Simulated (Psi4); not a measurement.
# SiHCl (SMILES [SiH]Cl): r2SCAN/cc-pVTZ

Aim: the energy change on altering one bond length of SiHCl at r2SCAN/cc-pVTZ, from 2 runs. 

The results are computed with Psi4 1.11.

5 further runs of the same task are left out: 3 that didn't finish, 2 set aside as unsound or not needed.

**1. The structure to begin with**

The species is SiHCl (3 atoms), meant as a singlet with charge 0. SMILES: `[SiH]Cl`. The coordinates come from a PBE0-D4/def2-TZVP relaxation.

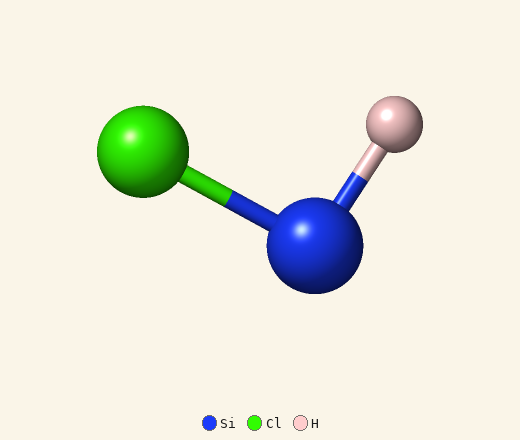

The structure, seen from a chosen angle (silicon blue, chlorine green, hydrogen pink).

**2. Energy and forces at r2SCAN/cc-pVTZ**

Contents of input.in:

```
memory 2200 MB

molecule m {
  0 1
  Si
  Cl 1 r2
  H 1 r3 2 a3

  r2 = 2.077189
  r3 = 1.52916
  a3 = 94.70332
  symmetry c1
}

set {
  basis cc-pVTZ
  puream true
  e_convergence 1e-09
  d_convergence 1e-08
  scf_type pk
  dft_radial_points 99
  dft_spherical_points 590
}

e_tot, wfn = gradient('r2scan', return_wfn=True)
oeprop(wfn, 'LOWDIN_CHARGES', 'MAYER_INDICES', 'WIBERG_LOWDIN_INDICES', title='R2SCAN')
```

Command:

```bash
$ psi4 -i input.in -o input.out -n 1
```

input.out:

```text
[...]
  Running in c1 symmetry.
[...]
  Nuclear repulsion =   68.835528784326954
[...]
  Multiplicity = 1
[...]
  Nalpha       = 16
  Nbeta        = 16
[...]
    Number of basis functions: 82
[...]
   @RKS iter   1:  -750.20974774744116   -2.31413e-01   3.84410e-03 ADIIS/DIIS
[...]
   @RKS iter  11:  -750.24940565168299   -1.47793e-12   2.93463e-09 DIIS
[...]
    Orbital Energies [Eh]
    ---------------------
    Doubly Occupied:
       1A   -101.225485     2A    -65.892357     3A     -9.379506
       4A     -7.121093     5A     -7.118908     6A     -7.115713
       7A     -5.253068     8A     -3.600177     9A     -3.594536
      10A     -3.588954    11A     -0.796796    12A     -0.480765
      13A     -0.358984    14A     -0.330651    15A     -0.317628
      16A     -0.224741
[...]
  @RKS Final Energy:  -750.24940565168299
   => Energetics <=
    Nuclear Repulsion Energy =             68.8355287843269537
    One-Electron Energy =               -1174.0134840595926562
    Two-Electron Energy =                 404.3488832997653049
    DFT Exchange-Correlation Energy =     -49.4203336761825369
    Empirical Dispersion Energy =           0.0000000000000000
    VV10 Nonlocal Energy =                  0.0000000000000000
    Total Energy =                       -750.2494056516829914
[...]
 Multipole Moments:
 ------------------------------------------------------------------------------------
     Multipole            Electronic (a.u.)      Nuclear  (a.u.)        Total (a.u.)
 ------------------------------------------------------------------------------------
 L = 1.  Multiply by 2.5417464519 to convert [e a0] to [Debye]
 Dipole X            :          1.3175812           -1.4276608           -0.1100795
 Dipole Y            :         -1.7445953            2.0687757            0.3241803
 Dipole Z            :         -0.0000000            0.0000000           -0.0000000
 Magnitude           :                                                    0.3423600
[...]
  -Total Gradient:
     Atom            X                  Y                   Z
    ------   -----------------  -----------------  -----------------
       1       -0.000957259004    -0.003730564827    -0.000000000000
       2       -0.000024319805     0.003579973362     0.000000000000
       3        0.001157910889    -0.000170597814    -0.000000000000
[...]
```

Wall time 77 s (1 thread of Intel Xeon at 2.50GHz (Skylake/Cascade Lake), shared host); peak memory 1.4 GiB.

**3. The distorted shape**

Contents of clhsi.xyz:

```xyz
3
ClHSi
Si    -1.095375     0.636410    -0.524930
Cl     1.275420     0.352820     0.736230
H     -1.274205    -0.858350    -0.793340
```

Contents of job.py:

```python
import psi4

psi4.set_memory('2200 MB')
psi4.set_num_threads(1)
psi4.set_output_file('clhsi.out', False)

with open('clhsi.xyz') as f:
    atoms = ''.join(f.readlines()[2:])
mol = psi4.geometry('0 1\n' + atoms + 'symmetry c1')

options = {'basis': 'cc-pVTZ', 'puream': True, 'e_convergence': 1e-09, 'd_convergence': 1e-08, 'scf_type': 'pk', 'dft_radial_points': 99, 'dft_spherical_points': 590}
psi4.set_options(options)

result, w = psi4.gradient('r2scan', return_wfn=True)
psi4.oeprop(w, 'WIBERG_LOWDIN_INDICES', 'MULLIKEN_CHARGES', 'LOWDIN_CHARGES')
print('gradient / Eh bohr^-1')
print(result.np.round(6))
print(f'energy = {w.energy():.10f} Eh')
```

Command:

```bash
$ python job.py
```

clhsi.out:

```text
[...]
  Running in c1 symmetry.
[...]
  Nuclear repulsion =   54.287710093059282
[...]
  Multiplicity = 1
[...]
  Nalpha       = 16
  Nbeta        = 16
[...]
    Number of basis functions: 82
[...]
   @RKS iter   1:  -750.12984674128518   -4.30302e-01   4.54725e-03 ADIIS/DIIS
[...]
   @RKS iter  12:  -750.20111494133721   -2.72848e-11   7.05742e-09 DIIS
[...]
    Orbital Energies [Eh]
    ---------------------
    Doubly Occupied:
       1A   -101.184040     2A    -65.946158     3A     -9.334454
       4A     -7.077596     5A     -7.072947     6A     -7.070945
       7A     -5.302267     8A     -3.649424     9A     -3.644951
      10A     -3.637640    11A     -0.719170    12A     -0.493518
      13A     -0.316176    14A     -0.276597    15A     -0.266310
      16A     -0.250849
[...]
  @RKS Final Energy:  -750.20111494133721
   => Energetics <=
    Nuclear Repulsion Energy =             54.2877100930592817
    One-Electron Energy =               -1145.2020733574493079
    Two-Electron Energy =                 390.0253525315421257
    DFT Exchange-Correlation Energy =     -49.3121042084893801
    Empirical Dispersion Energy =           0.0000000000000000
    VV10 Nonlocal Energy =                  0.0000000000000000
    Total Energy =                       -750.2011149413372095
[...]
 Multipole Moments:
 ------------------------------------------------------------------------------------
     Multipole            Electronic (a.u.)      Nuclear  (a.u.)        Total (a.u.)
 ------------------------------------------------------------------------------------
 L = 1.  Multiply by 2.5417464519 to convert [e a0] to [Debye]
 Dipole X            :          1.1249124           -2.7899898           -1.6650774
 Dipole Y            :          1.1735103           -1.1395461            0.0339642
 Dipole Z            :          0.0000000           -0.0000000            0.0000000
 Magnitude           :                                                    1.6654237
[...]
  -Total Gradient:
     Atom            X                  Y                   Z
    ------   -----------------  -----------------  -----------------
       1       -0.051355227981     0.003242674850     0.000000000000
       2        0.055272972929    -0.003746845616     0.000000000000
       3       -0.003592463903     0.000695431719    -0.000000000000
[...]
  Mulliken Charges: (a.u.)
   Center  Symbol    Alpha    Beta     Spin     Total
       1    SI     6.78342  6.78342  0.00000  0.43316
       2    CL     8.69705  8.69705  0.00000 -0.39410
       3     H     0.51953  0.51953  0.00000 -0.03907
   Total alpha = 16.00000, Total beta = 16.00000, Total charge = -0.00000
  Lowdin Charges: (a.u.)
   Center  Symbol    Alpha    Beta     Spin     Total
       1    SI     6.79036  6.79036  0.00000  0.41927
       2    CL     8.63361  8.63361  0.00000 -0.26722
       3     H     0.57602  0.57602  0.00000 -0.15205
[...]
```

The script printed:

```text
gradient / Eh bohr^-1
[[-0.051355  0.003243  0.      ]
 [ 0.055273 -0.003747  0.      ]
 [-0.003592  0.000695 -0.      ]]
energy = -750.2011149413 Eh
```

Run time: 94 s. Hardware: 1 thread of Intel Xeon at 2.50GHz (Skylake/Cascade Lake), shared host; peak memory 1.4 GiB.

**4. Results**

Level: r2SCAN/cc-pVTZ.

```
                                                           quantity          value
                                          first shape: total energy  -750.24941 Eh
                                         first shape: dipole moment         0.87 D
                                           first shape: HOMO energy       -6.12 eV
                                           first shape: LUMO energy       -3.71 eV
                                         first shape: HOMO–LUMO gap        2.41 eV
                              first shape: largest force on an atom     0.198 eV/Å
                                      distorted shape: total energy  -750.20111 Eh
                                     distorted shape: dipole moment         4.23 D
                                       distorted shape: HOMO energy       -6.83 eV
                                       distorted shape: LUMO energy       -4.75 eV
                                     distorted shape: HOMO–LUMO gap        2.08 eV
                          distorted shape: largest force on an atom     2.849 eV/Å
energy change with the Si1–Cl2 bond stretched from 2.077 to 2.700 Å       1.314 eV
```

**Reading.** With the Si1–Cl2 bond stretched from 2.077 to 2.700 Å the energy rises by 1.31 eV (127 kJ/mol). The first shape isn't relaxed at this level, so the change isn't measured from a minimum. Mulliken charges (distorted shape) run from -0.39 on Cl2 to +0.43 on Si1; they depend strongly on the basis.
